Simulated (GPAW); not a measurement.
# Polarising alpha-In2Te3 ferroelectric layer monolayer with a field along the normal

The dipole of the cell at several fields, atoms fixed. What does the strongest field give, and what length does the slope stand for?

Set-up. GPAW 26.7.0, plane waves (400 eV), PAW setups, PBE, 9×9 mesh, a dipole layer in the vacuum; geometry relaxed without an applied field with GPAW. The cell's area is 16.68 Å², and e/ε0 = 180.95 V Å.

Results, with one row withheld:

| field (V/Å) | dipole (e Å) |
| --- | --- |
| −0.2 | −0.2551 |
| −0.1 | −0.1667 |
| −0.05 | −0.1225 |
| 0.05 | −0.0341 |
| 0.1 | 0.0101 |
| 0.2 | 0.0986 |
| 0.3 | ? |

**Question.** What is the dipole at 0.3 V/Å?

Worked answer. A line through the 6 points has the slope α = 0.884 e Å per V/Å and the intercept p₀ = −0.0783 e Å (r.m.s. residual 2.7e−05). At 0.3 V/Å it gives p = −0.0783 + 0.884 × 0.3 = 0.1870 e Å; the run gives 0.1872 e Å, so the response stays linear to 0.1 % of the induced part. Dividing by ε0 and the area: α/(ε0 A) = 0.884 × 180.95 / 16.68 = 9.59 Å, against 7.38 Å between the outer nuclei.

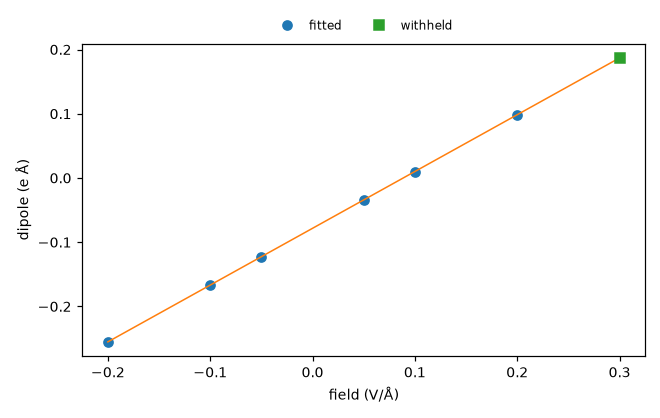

The line and the withheld run.

Caveats: This is the electronic response alone; ions that move would add to it in polar layers. No run was spin-polarised, so magnetic states weren't tested. Spin-orbit coupling is left out, which matters for the heavier atoms here. Layers with unlike faces were relaxed with their cell in a fully periodic cell without the dipole layer, so their atoms felt a small spurious field.

Measured cost of this study's runs, whether or not they are used above (GPAW, PBE, In2Te3, 5 atoms, k-mesh 9×9), all on 1 thread of Intel Xeon Platinum 8488C (Sapphire Rapids), shared host:

| run | cutoff | runs | wall time |
| --- | --- | --- | --- |
| relaxation | 600 eV | 1 | 9.1 min |
| whole script | 400 eV | 8 | 69 s to 3 min each |
